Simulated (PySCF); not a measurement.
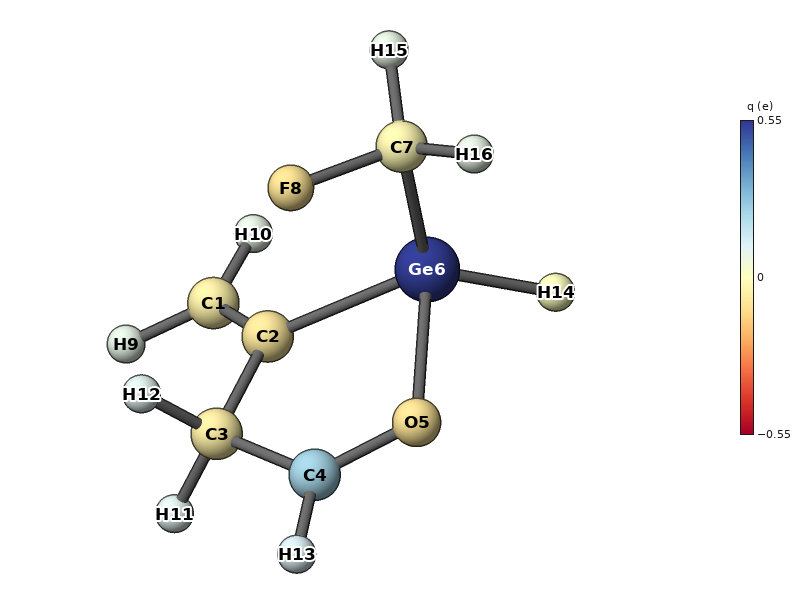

Atoms are coloured by their Hirshfeld charges. Charge +1, singlet. The computed structure is the end point of a GFN2-xTB optimisation. No frequency run is at hand to confirm it as a minimum. Properties computed with PBE0/pcSseg-1, gas phase (PySCF 2.14.0).

List the Hirshfeld charges.

| atom | value (e) |
| --- | --- |
| C1 | −0.04 |
| C2 | −0.07 |
| C3 | −0.05 |
| C4 | 0.23 |
| O5 | −0.09 |
| Ge6 | 0.53 |
| C7 | −0.02 |
| F8 | −0.09 |
| H9 | 0.08 |
| H10 | 0.07 |
| H11 | 0.10 |
| H12 | 0.10 |
| H13 | 0.11 |
| H14 | 0.00 |
| H15 | 0.07 |
| H16 | 0.07 |

The geometry is semi-empirical. Around Ge such bond lengths and angles can be off by a tenth of an ångström or more and by several degrees, and values that hang on the shape move with them.

Cost: the PBE0/pcSseg-1 NMR shielding run behind this (16 atoms in its input) took 75 s of wall time on one thread of Arm Neoverse N1, with a peak memory of 0.85 GiB. The host was shared with other jobs.
